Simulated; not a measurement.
# Band gap in an electric field: 1T-SnO₂ bilayer, AA

Runs of 1T-SnO₂ bilayer, AA, by PBE; each point is a run of its own. Spin–orbit coupling is left out.

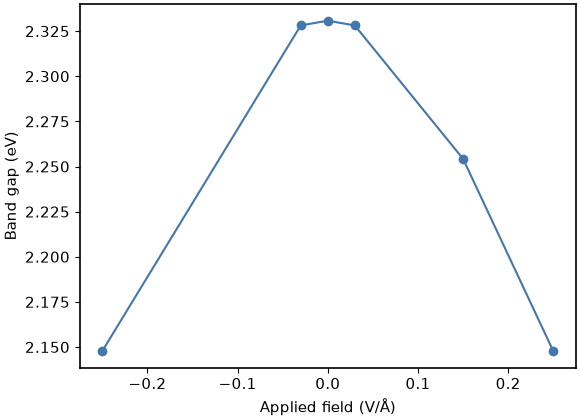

Without a field the gap is 2.33 eV; at -0.25 V/Å it is 2.15 eV.

Values given without a source come from calculations.

Measured cost of this study's runs, whether or not they are used above (PBE-D3(BJ), SnO2, 6 atoms, k-mesh 18×18×1, cutoff 420 eV), all on 4 threads of Intel Xeon Platinum 8559C (Emerald Rapids), shared host:

| run | runs | wall time |
| --- | --- | --- |
| SCF, bands and DOS | 2 | 24 to 26 s each |
| SCF and bands | 4 | 10 to 12 s each |
